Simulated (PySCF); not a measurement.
# C₃H₆OSi, SMILES `C=C1C[SiH2]O1`: electronic structure

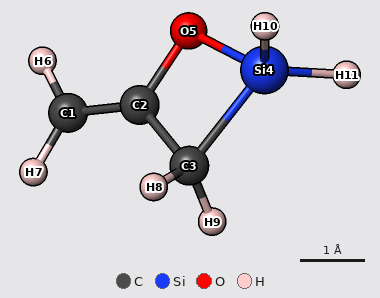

The molecule, with its atoms numbered as below. No frequency check shows the geometry to be a minimum.

Coordinates in Å:

```
C1      -2.1896    0.1620    0.0004
C2      -0.8842   -0.0028   -0.0003
C3      -0.0091   -1.2265   -0.0003
Si4      1.4015    0.0657    0.0003
O5       0.0394    1.0357   -0.0005
H6      -2.6328    1.1412    0.0005
H7      -2.8472   -0.6878    0.0008
H8      -0.1425   -1.8479    0.8813
H9      -0.1419   -1.8472   -0.8829
H10      2.1620    0.2193    1.2321
H11      2.1628    0.2202   -1.2306
```

### 1. Bonding charge

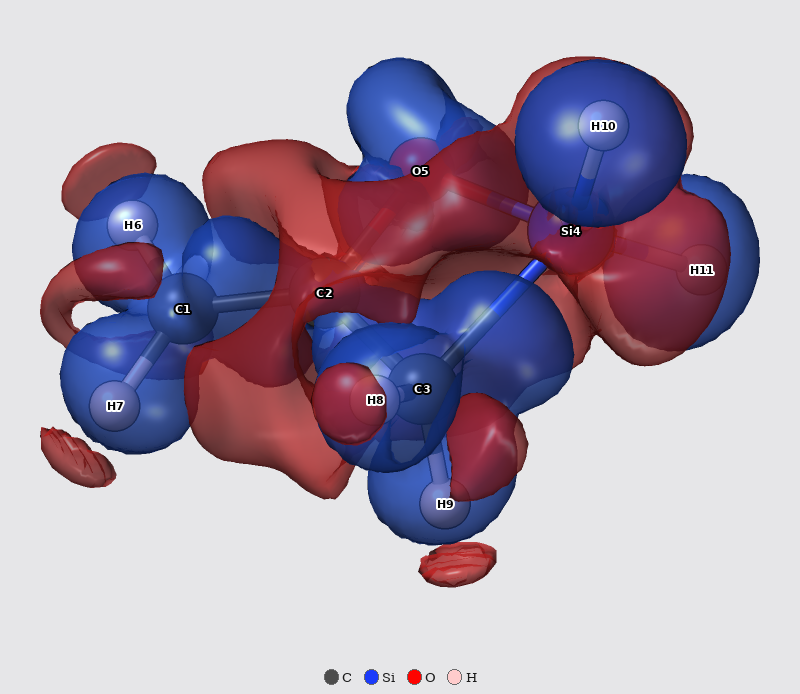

Deformation density (molecule less spherical, spin-averaged free atoms at the same positions), surfaces at ±0.04 e/Å³; blue: gain, red: loss.

Computed with PySCF, BP86/cc-pVDZ, geometry: GFN2-xTB.

Question: Describe the bonding that the map shows.

Answer: C1–C2: +0.64 e/Å³ at the bond critical point (bond length 1.32 Å, Mayer order 2.0). C1–H6: +0.64 e/Å³ at the bond critical point (bond length 1.07 Å, Mayer order 0.9). C1–H7: +0.64 e/Å³ at the bond critical point (bond length 1.07 Å, Mayer order 0.9). C3–H8 and C3–H9: +0.61 e/Å³ at the bond critical point (bond length 1.09 Å, Mayer order 0.9). C2–C3: +0.45 e/Å³ at the bond critical point (bond length 1.50 Å, Mayer order 1.0). Si4–H11 and Si4–H10: +0.17 e/Å³ at the bond critical point (bond length 1.46 Å, Mayer order 0.9). C3–Si4: +0.11 e/Å³ at the bond critical point (bond length 1.91 Å, Mayer order 1.0); up to 0.6 Å beside the axis the gain reaches +0.29 e/Å³. C2–O5: +0.08 e/Å³ at the bond critical point (bond length 1.39 Å, Mayer order 1.0); up to 0.6 Å beside the axis the gain reaches +0.28 e/Å³. Si4–O5: +0.01 e/Å³ at the bond critical point (bond length 1.67 Å, Mayer order 1.1); up to 0.6 Å beside the axis the gain reaches +0.33 e/Å³. In all, 2.4 electrons gather in the regions of gain relative to the promolecule. A small or negative value marks a very polar bond, one between electron-rich atoms, whose free-atom densities already overlap strongly, a long bond to a heavier atom, or a closed-shell contact such as a hydrogen bond.

Question: Where do the Hirshfeld charges lie?

Answer: The highest Hirshfeld charge is on Si4 (+0.40 e), the lowest on O5 (−0.19 e).

### 2. Local ionisation energy

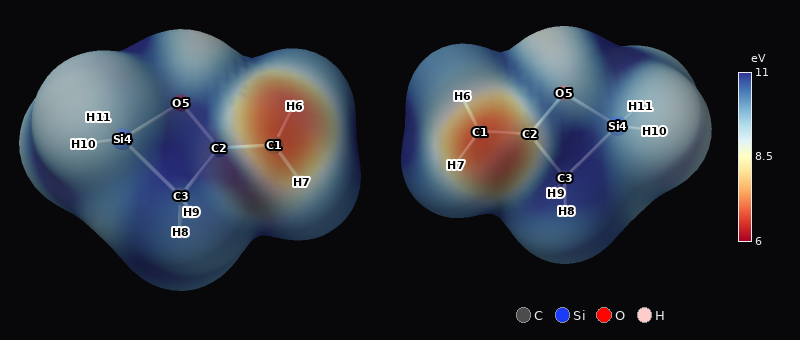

Average local ionisation energy on the surface of electron density 0.001 a.u. (back view left, front view right).

Question: Locate the minima of the map.

Answer: The lowest value is 6.6 eV, over C1, off the plane of its three bonds (2.0 Å). Further minima include 8.9 eV, 1.7 Å from O5; 9.0 eV, 1.4 Å from H10, and at like points elsewhere; 9.7 eV, off the C3–Si4 bond (2.2 to 2.3 Å from its atoms). For comparison, the highest occupied orbital lies at −5.3 eV.

Question: What volume does the surface enclose, and what is the dipole moment?

Answer: About 116 Å³; the dipole moment is 2.0 D.

### 3. Excited states

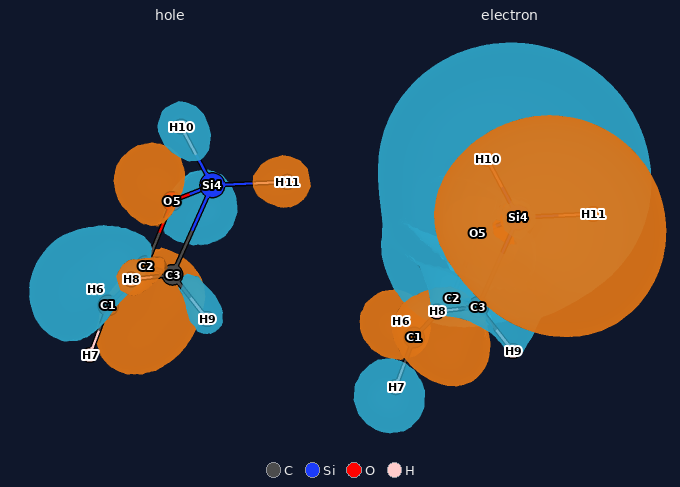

Leading natural transition orbital pair of S₁ (full linear response singlet states); the surfaces enclose about 85 % of each orbital's density.

Level of theory: CAM-B3LYP/6-31+G* (PySCF), at a geometry from GFN2-xTB.

Question: What kind of excitation is it, and where does it lie?

Answer: 5.41 eV (229 nm), f = 0.000 (very weak), charge transfer; the leading pair carries 100 %; hole on C1 (37 %), O5 (25 %) and C2 (20 %), electron on Si4 (59 %), C3 (8 %) and O5 (8 %); their centroids lie 2.6 Å apart. In canonical orbitals it is mainly HOMO → LUMO (84 %). The HOMO–LUMO gap is 8.15 eV.

### 4. Localised orbitals

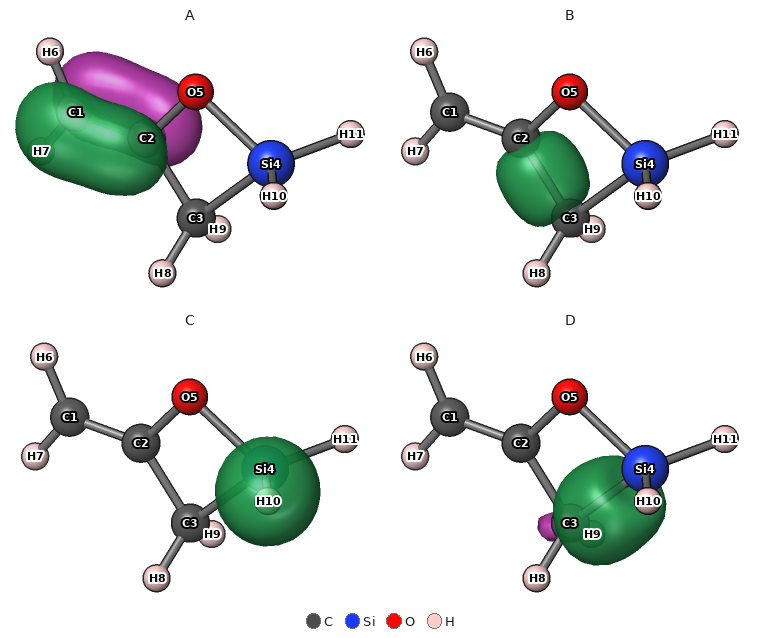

Pipek–Mezey orbitals, occupied; each surface holds about 70 % of the orbital's density. Energies are diagonal elements of the Fock matrix.

Method: M06-2X/def2-SVPD; geometry: GFN2-xTB; program: PySCF.

Question: Identify each orbital.

Answer: By panel:
- A: π bond C1–C2 (C1 54 %, C2 45 %; −9.2 eV)
- B: σ bond C3–C2 (C3 49 %, C2 49 %; −17.2 eV)
- C: σ bond H10–Si4 (H10 55 %, Si4 45 %; −13.4 eV)
- D: σ bond C3–Si4 (C3 61 %, Si4 37 %; −13.1 eV)

The PySCF runs shown took 18 s, 10 min and 49 s on 1 thread of Arm Neoverse V1 (shared host).
